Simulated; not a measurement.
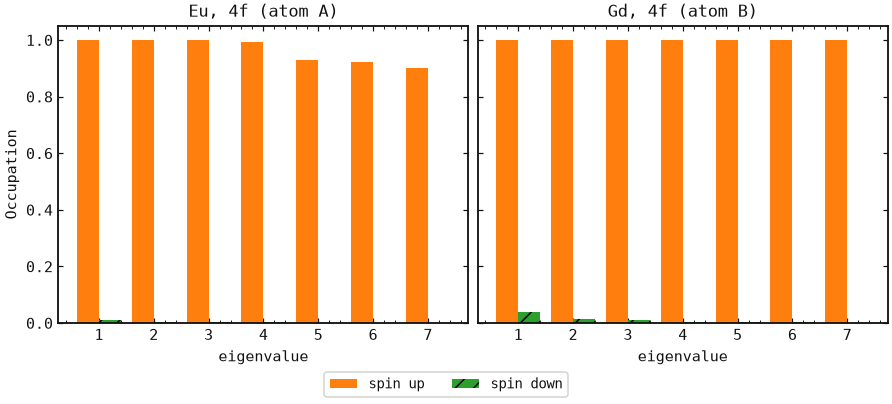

Eigenvalues of the local occupation matrix of the f shell, one panel for each unlike atom (Löwdin-orthogonalised atomic projectors). System: EuGdZn₂ (alloy), 16 atoms in the cell. Level of theory: DFT PBE, scalar-relativistic, plane waves, PAW, spin-polarised, one k point, Γ, 420 eV cutoff, Gaussian smearing of 0.05 eV.

Counting eigenvalues over 0.6 as filled, Eu (atom A) has 7 filled f states (f⁷), 7 up and 0 down; the eigenvalues sum to 6.8; Gd (atom B) has 7 filled f states (f⁷), 7 up and 0 down; the eigenvalues sum to 7.1. The small eigenvalues come from mixing with neighbours' orbitals.

The run may have settled in a state above the lowest, so this need not be the ground state. The k mesh is coarse for this system. Spin-orbit coupling is left out, which matters for Gd and Eu.

Timing: the PBE single point behind this (16 atoms in its input) took 12 s (wall time) on 8 threads of Arm Neoverse V1, with a peak memory of 0.83 GiB. The host was shared, and the program was a development build.
